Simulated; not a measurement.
# Atomic calculation, with input and output: Es⁺

The Es⁺ ion in the configuration [Rn] 5f11 7s1. It sits in a hard spherical wall of radius 3.5 bohr. Computed at this level: scalar-relativistic Kohn-Sham, PBE, spin-unpolarised, spherical densities, point nucleus (the in-house radial solver).

### The input
```
Z 99
configuration [Rn] 5f11 7s1 6d0 7p0 6f0
relativity scalar-relativistic
functional pbe,pbe
spin unpolarised
nucleus point
wall 3.5 bohr
c 137.035999084
```

Energies in input and log are in hartree, lengths in bohr.

Hardware: 1 CPU thread, shared host.

### Log
```
1s      1   2.0000       -5121.92905025
2s      1   2.0000        -985.54957604
2p      1   6.0000        -793.77410531
3s      1   2.0000        -254.46535339
3p      1   6.0000        -202.19427504
3d      1  10.0000        -162.32220835
4s      1   2.0000         -67.46846280
4p      1   6.0000         -50.47306403
4d      1  10.0000         -35.28588387
4f      1  14.0000         -19.82816152
5s      1   2.0000         -15.39088912
5p      1   6.0000          -9.97130206
5d      1  10.0000          -4.80762956
5f      1  11.0000          -0.15983628
6s      1   2.0000          -2.15020909
6p      1   6.0000          -0.92485173
7s      1   1.0000           0.33516493
6d      1   0.0000           0.16087161
7p      1   0.0000           1.00908386
6f      1   0.0000           1.26750561
Etot -33829.94621175579
Ekin 41336.70027349281
Encl -87081.95019106509
Eh 12456.1365300361
Exc -540.8328242196136
err 7.183797765740931e-09
it 14
```

### Orbitals

```csv
orbital,occupation,energy (eV),⟨r⟩ (bohr),outer maximum (bohr)
1s,2,−139374.8,0.01216,0.00703
2s,2,−26818.2,0.05104,0.0429
2p,6,−21599.7,0.04873,0.0376
3s,2,−6924.4,0.1320,0.122
3p,6,−5502.0,0.1382,0.127
3d,10,−4417.0,0.1262,0.104
4s,2,−1835.9,0.2837,0.271
4p,6,−1373.4,0.3093,0.294
4d,10,−960.178,0.3197,0.296
4f,14,−539.552,0.3101,0.254
5s,2,−418.807,0.5773,0.552
5p,6,−271.333,0.6553,0.619
5d,10,−130.822,0.7589,0.691
6s,2,−58.510,1.283,1.17
6p,6,−25.166,1.592,1.43
5f,11,−4.349,1.126,0.850
6d,0,4.378,1.977,1.94
7s,1,9.120,2.190,2.39
7p,0,27.459,2.180,2.59
6f,0,34.491,2.153,2.44
```

### Slater integrals of the outer shells (hartree)

```tsv
integral	value
F0(7s,7s)	0.4090
F0(7s,5f)	0.4926
G3(7s,5f)	0.0530
F0(7s,6p)	0.4561
G1(7s,6p)	0.0795
F0(7s,6s)	0.4801
G0(7s,6s)	0.0374
F0(7s,6d)	0.4264
G2(7s,6d)	0.1595
F0(5f,5f)	0.8073
F2(5f,5f)	0.3963
F4(5f,5f)	0.2570
F6(5f,5f)	0.1881
F0(5f,6p)	0.6367
F2(5f,6p)	0.2795
G2(5f,6p)	0.1852
G4(5f,6p)	0.1359
F0(5f,6s)	0.7391
G3(5f,6s)	0.2313
F0(5f,6d)	0.5302
```

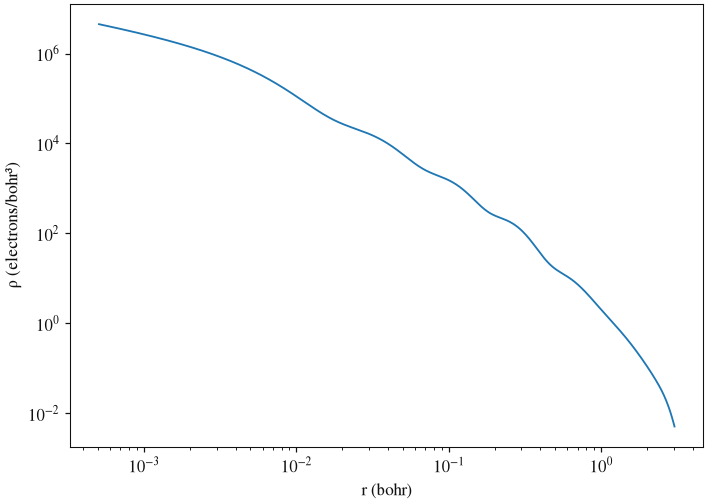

Fig. 1: The electron density ρ(r) on a logarithmic scale. The density falls from 4.5×10⁶ electrons/bohr³ at the inner end (r = 0.00051 bohr). The steps in the slope mark the shells; the radial density has its minima at 0.015, 0.067 and 0.19 bohr. The wall forces the density to zero at its radius.

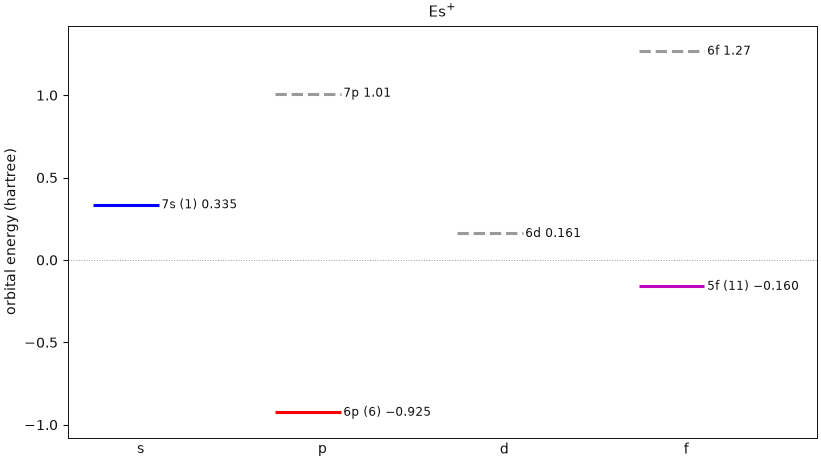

Fig. 2: The outer levels are drawn (occupations in brackets, empty levels dashed). The highest occupied level is 7s at 0.335 hartree. From the top down the occupied levels run 7s (0.335 hartree), 5f (−0.160 hartree), 6p (−0.925 hartree). The wall pushes the highest level above zero, where only the wall holds the electron in. The order isn't aufbau: the empty 6d level lies under the highest occupied one.

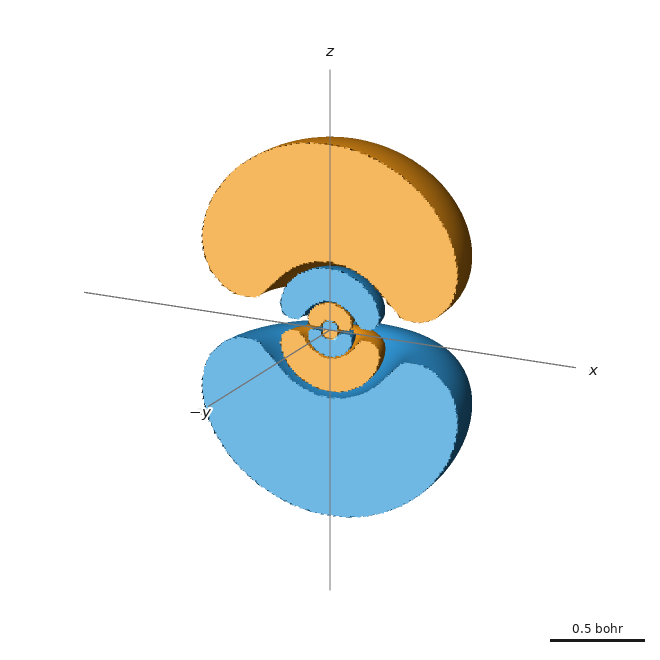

Fig. 3: One occupied orbital is shown. The surface of constant |ψ| that holds about 90 % of the electron is drawn, orange where ψ is positive and blue where it is negative, with the half in front of the xz plane cut away and the cut face painted. The radial function comes from the spherical calculation and is multiplied by a real spherical harmonic; the overall sign is chosen so that the largest lobe of P(r) is positive; at the scalar-relativistic level it is the large component. It is 5p(z). It has the nodal plane xy and 3 radial nodes, at r = 0.0541, 0.154 and 0.362 bohr. The outermost maximum of P² lies at 0.619 bohr, ⟨r⟩ = 0.655 bohr, 90 % of the charge lies within 0.930 bohr, and the eigenvalue is −271.3 eV, with 6 electrons in the shell.

### Results in brief

- outcome: converged
- total energy: −33829.9462 hartree
- kinetic energy: 41336.7003 hartree
- electron–nucleus energy: −87081.9502 hartree
- Hartree energy: 12456.1365 hartree
- exchange–correlation energy: −540.832824 hartree
- radius at density 0.001 e/bohr³: 3.28 bohr
- pressure on the wall: 265 GPa
- SCF iterations: 14

Run time: the run behind this needed 0.18 s of wall time on one thread (processor not recorded).
